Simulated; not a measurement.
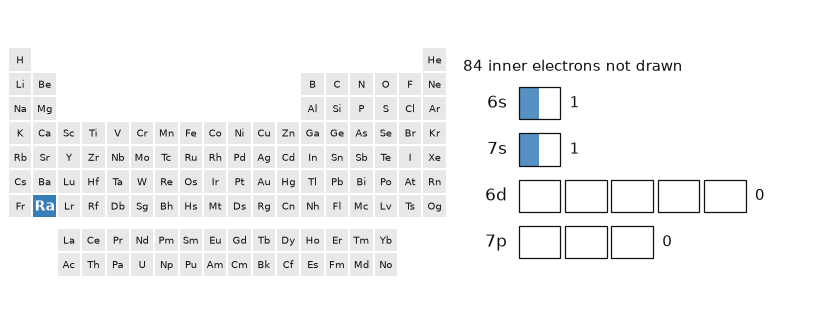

Figure 1. Left, the place of radium in the periodic table; right, the outer shells as the input fills them: a box for each of the 2l + 1 orbitals, shaded by the share of the shell that is filled, with the electron count at the right.

Ra²⁺: atomic calculation

System: the Ra²⁺ ion in the configuration [Xe] 4f14 5d10 6s1 6p6 7s1 (high spin).
Method: scalar-relativistic Kohn-Sham, B86b exchange with PBE correlation, spin-polarised, spherical densities, finite nucleus (the in-house radial solver).

## The program's output
```
1s      1   1.0000       -3827.33279918
2s      1   1.0000        -704.02713796
2p      1   3.0000        -593.63572570
3s      1   1.0000        -175.17129303
3p      1   3.0000        -144.13981630
3d      1   5.0000        -115.27882483
4s      1   1.0000         -43.50018457
4p      1   3.0000         -33.34103147
4d      1   5.0000         -22.46410292
4f      1   7.0000         -10.70937755
5s      1   1.0000          -9.58850671
5p      1   3.0000          -6.55388761
5d      1   5.0000          -3.22570615
6s      1   1.0000          -1.92325102
6p      1   3.0000          -1.21162432
7s      1   1.0000          -0.54239061
6d      1   0.0000          -0.53157847
7p      1   0.0000          -0.38151957
1s      2   1.0000       -3827.33033746
2s      2   1.0000        -704.02580352
2p      2   3.0000        -593.63440529
3s      2   1.0000        -175.16981236
3p      2   3.0000        -144.13832933
3d      2   5.0000        -115.27742224
4s      2   1.0000         -43.49784325
4p      2   3.0000         -33.33843736
4d      2   5.0000         -22.46115345
4f      2   7.0000         -10.70628406
5s      2   1.0000          -9.58308482
5p      2   3.0000          -6.54711637
5d      2   5.0000          -3.21241270
6s      2   0.0000          -1.88885644
6p      2   3.0000          -1.17956448
7s      2   0.0000          -0.50705339
6d      2   0.0000          -0.50085917
7p      2   0.0000          -0.34253097
Etot -24962.67964987706
Ekin 28827.796134394754
Encl -62696.05525135304
Eh 9342.696404886818
Exc -437.1169378055898
err 1.3501582272586988e-08
it 15
```

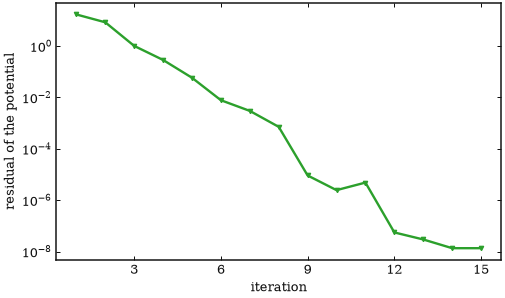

Figure 2. Convergence: residual of the potential against the iteration. The residual falls almost steadily, with no more than small rises or pauses. It goes from 17 to 1.4×10⁻⁸ in 15 steps.

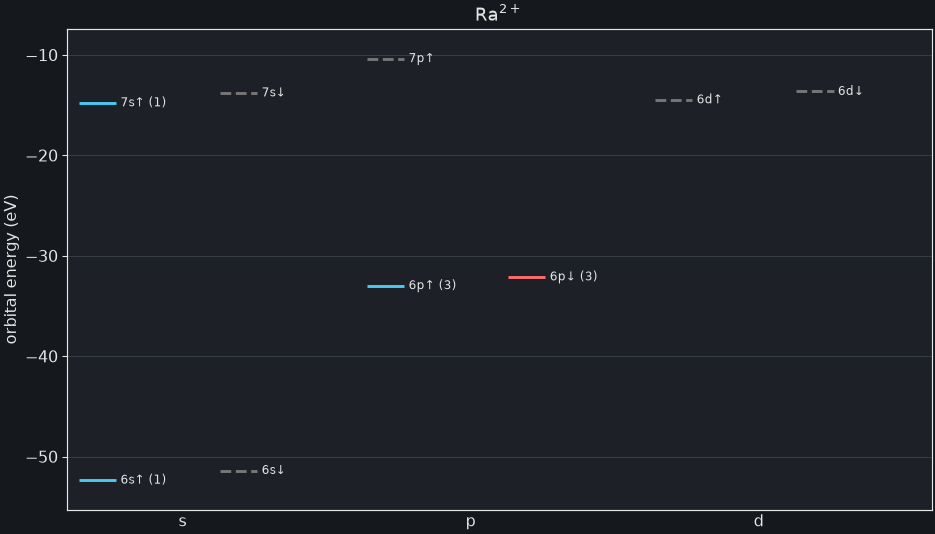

Figure 3. The outer levels are drawn (occupations in brackets, up spins at the left of each column and down spins at the right, empty levels dashed). The highest occupied level is 7s up at −14.8 eV. The highest 3 occupied levels, from the top down, are 7s up (−14.8 eV), 6p down (−32.1 eV), 6p up (−33.0 eV). The lowest empty level drawn is 6s down at −51.4 eV. The largest exchange splitting (down less up) among the shells drawn in both spins is that of 7s, 0.962 eV. The order isn't aufbau: the empty 6s down level lies under the highest occupied one.

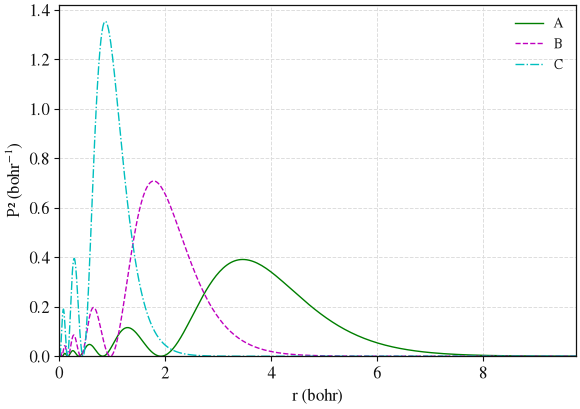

Figure 4. The radial probability densities P² of 5d up, 7s up and 6p up. A is 7s up; B is 6p up; C is 5d up. 5d up: outer maximum at 0.880 bohr, ⟨r⟩ = 0.993 bohr, 2 nodes, eigenvalue −87.8 eV; 6p up: outer maximum at 1.79 bohr, ⟨r⟩ = 2.00 bohr, 4 nodes, eigenvalue −33.0 eV; 7s up: outer maximum at 3.47 bohr, ⟨r⟩ = 3.75 bohr, 6 nodes, eigenvalue −14.8 eV. The innermost lobes are too small to be seen at this scale.

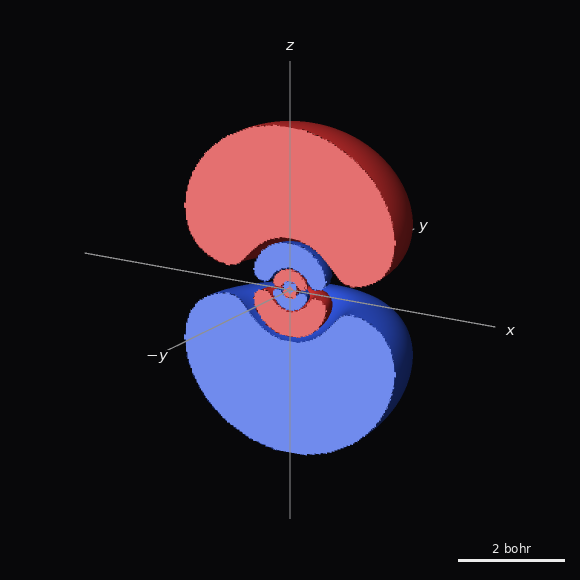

Figure 5. One occupied orbital of up spin is shown. The surface of constant |ψ| that holds about 90 % of the electron is drawn, red where ψ is positive and blue where it is negative, with the half in front of the xz plane cut away and the cut face painted. The radial function comes from the spherical calculation and is multiplied by a real spherical harmonic; the overall sign is chosen so that the largest lobe of P(r) is positive; at the scalar-relativistic level it is the large component. It is 6p(z) of up spin. It has the nodal plane xy and 4 radial nodes, at r = 0.0631, 0.180, 0.419 and 0.975 bohr; only the outer 3 can be made out at this scale. The outermost maximum of P² lies at 1.79 bohr, ⟨r⟩ = 2.00 bohr, 90 % of the charge lies within 2.87 bohr, and the eigenvalue is −33.0 eV, with 3 electrons in the shell for this spin.

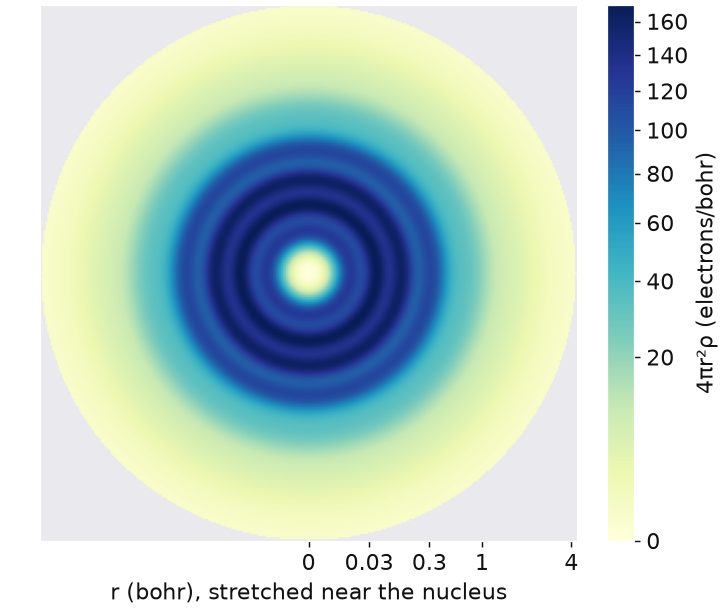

Figure 6. The radial density 4πr²ρ as a disc about the nucleus, with the radius drawn as r to the power 0.3. There are 4 maxima, at r = 0.00937, 0.0450, 0.125 and 0.314 bohr, parted by minima at 0.0185, 0.0800 and 0.225 bohr, inside which lie 1.9, 10.9 and 30.1 electrons. The configuration has 7 principal shells, so not every shell has a maximum of its own.

## Input file
```
Z 88
configuration [Xe] 4f14 5d10 6s1 6p6 7s1 6d0 7p0
relativity scalar-relativistic
functional b86_mgc,pbe
spin polarised
nucleus finite rms 5.7211 fm
c 137.035999084
```

Energies in input and log are in hartree, lengths in bohr (the nuclear radius in fm).

The run was one of a batch that the task file lists, launched with:
```bash
python <driver script> task.json out
```

## Summary

- outcome: converged
- total energy: −24962.6796 hartree
- kinetic energy: 28827.7961 hartree
- electron–nucleus energy: −62696.0553 hartree
- Hartree energy: 9342.6964 hartree
- exchange–correlation energy: −437.116938 hartree
- radius at density 0.001 e/bohr³: 4.58 bohr
- SCF iterations: 15
- hardware: 1 CPU thread, shared host
- wall time: 0.51 s
